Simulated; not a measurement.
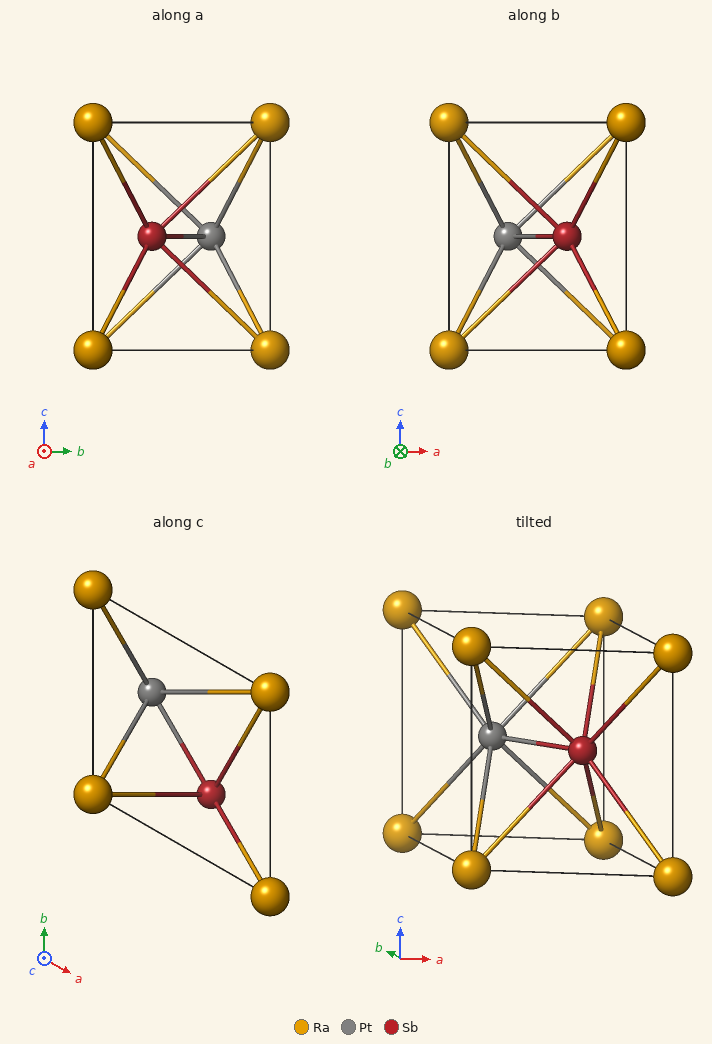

Shown here is a ball-and-stick view of the crystal, taken along the a axis, along the b axis, along the c axis and slightly off an axis. Atoms at the boundary of the conventional unit cell (the box) are drawn once for each face, edge or corner they touch.

Lattice parameters: a = 4.5560 Å, b = 4.5560 Å, c = 5.0698 Å, α = 90.000°, β = 90.000°, γ = 120.000°.

Question: Transcribe the picture into a CIF with its space group and independent sites.

Answer:
```cif
data_structure
_symmetry_space_group_name_H-M 'P -6 m 2'
_symmetry_Int_Tables_number 187
_cell_length_a 4.5560
_cell_length_b 4.5560
_cell_length_c 5.0698
_cell_angle_alpha 90.000
_cell_angle_beta 90.000
_cell_angle_gamma 120.000
_cell_volume 91.13
loop_
_atom_site_label
_atom_site_type_symbol
_atom_site_symmetry_multiplicity
_atom_site_Wyckoff_symbol
_atom_site_fract_x
_atom_site_fract_y
_atom_site_fract_z
_atom_site_occupancy
Ra1 Ra 1 a 0.0000 0.0000 0.0000 1
Pt1 Pt 1 d 0.3333 0.6667 0.5000 1
Sb1 Sb 1 f 0.6667 0.3333 0.5000 1
```

The structure was taken from a structure type filled with these elements by a generator (whether the compound takes this form wasn't checked). The cell was then strained or its atoms displaced on purpose. It was relaxed at fixed volume with DFT PBEsol, scalar-relativistic, plane waves, PAW.

Time and hardware: the PBEsol fixed-volume relaxation behind this (3 atoms in its input) took 15 s on 4 threads of Arm Neoverse V2, with a peak memory of 0.73 GiB. The command was `dft run input.yaml --threads 4 --pin off --max-ram 8192MiB --backend cpu --events-out ev --progress --plain --runs-dir out`. The host was shared with other jobs. The program was a development build.
